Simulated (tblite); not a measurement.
# Run report: C$_{3}$H$_{11}$B$_{2}$FN (charge −1), frequency calculation

C$_{3}$H$_{11}$B$_{2}$FN, charge −1, computed with GFN2-xTB harmonic vibrations, gas phase (tblite 0.8.0).

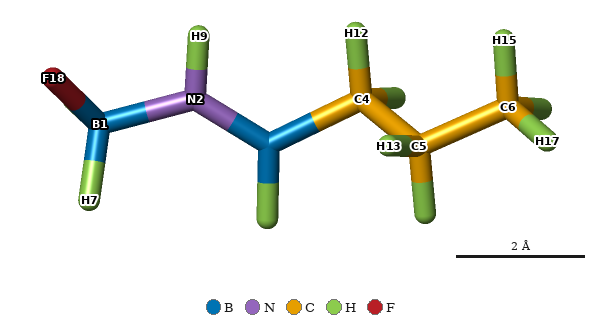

*The structure (stick view, seen at a tilt; atoms are numbered from 1 in the order of the input).*

Bond lengths as drawn: B–C 1.62 Å, B–F 1.44 Å, B–H 1.18 to 1.23 Å, B–N 1.36 to 1.55 Å, C–C 1.53 Å, C–H 1.09 to 1.10 Å and H–N 1.01 Å.

**Input file**
```
{"job": {"kind": "ir", "xc": "GFN2-xTB", "basis": "xTB"}, "charge": -1, "multiplicity": 1}
B      3.543262     0.031860    -0.589821
N      2.073049     0.384077    -0.269974
B      1.079438    -0.294710     0.363422
C     -0.383505     0.361761     0.604658
C     -1.524657    -0.536620     0.129345
C     -2.905630     0.047244     0.425247
H      3.718799    -1.165145    -0.610854
H      4.288970     0.601795     0.198621
H      1.876458     1.316854    -0.609097
H      1.269692    -1.387811     0.776856
H     -0.522883     0.550180     1.676391
H     -0.478530     1.332677     0.105829
H     -1.427247    -0.696366    -0.947662
H     -1.438006    -1.513660     0.612048
H     -3.017240     1.020752    -0.050829
H     -3.041490     0.177737     1.498460
H     -3.698415    -0.605334     0.057030
F      3.820711     0.565444    -1.903399
```

The first line tells a small driver script what to run in tblite; the rest is the geometry in Å.

Hardware: 1 CPU thread, shared host.

Launched with:
```bash
OMP_NUM_THREADS=1 python <driver script> task.json out
```

**What the program printed**
```
mode    cm-1     km/mol
  1      23.2      0.28
  2      59.6      0.72
  3      79.8      2.43
  4     118.2      8.11
  5     159.0      2.94
  6     228.1      0.11
  7     267.5      1.77
  8     288.7      1.80
  9     395.3     10.82
 10     438.6      0.52
 11     641.0     53.67
 12     751.5     45.78
 13     777.1     93.82
 14     811.6     28.24
 15     858.5     41.75
 16     860.8     46.39
 17     882.1     23.24
 18     918.5     67.80
 19     954.0      4.57
 20     986.9     29.46
 21    1019.7     34.37
 22    1059.6     71.10
 23    1071.4      6.07
 24    1113.1    196.90
 25    1118.6    138.93
 26    1225.5    220.91
 27    1234.6      1.18
 28    1243.3     29.26
 29    1264.2     29.82
 30    1288.9      6.91
 31    1343.5      7.19
 32    1404.6      0.17
 33    1504.7     98.12
 34    1505.2    241.90
 35    1512.8      1.70
 36    1513.5      9.50
 37    1516.9      0.91
 38    2120.9    578.58
 39    2277.0    333.21
 40    2487.8    313.86
 41    2902.8    107.46
 42    2930.6     73.74
 43    2950.8     91.93
 44    2966.7     38.60
 45    2985.3    130.19
 46    3004.1     97.62
 47    3012.7     57.23
 48    3403.4     37.33
ZPE 379.708  H(298)-E 407.394  G(298)-E 289.728 kJ/mol  S 394.66 J/(mol K)
```

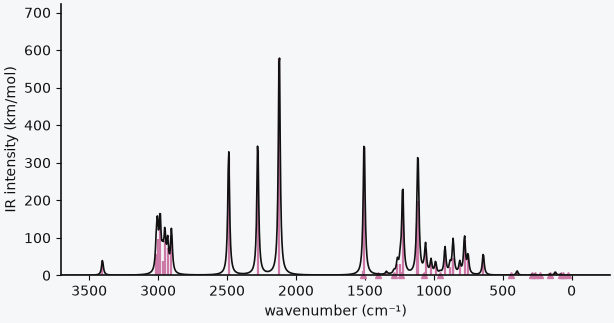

*Harmonic infrared spectrum, unscaled: sticks (degenerate modes added up, dark ones marked on the axis) with a Lorentzian envelope of 16 cm⁻¹ full width, scaled to the tallest stick.*

48 modes from 23 to 3403 cm⁻¹, none imaginary. The strongest line is at 2121 cm⁻¹ (579 km/mol).

**Summary**

| quantity | value |
| --- | --- |
| outcome | converged |
| total energy | −611.4331 eV |
| zero-point energy | 90.7520 kcal/mol |
| peak memory | 0.37 GiB |

Cost: the GFN2-xTB harmonic vibrations run behind this (18 atoms in its input) took 0.43 s of wall time on one thread of Arm Neoverse V2. The machine was shared, so the time is rough.
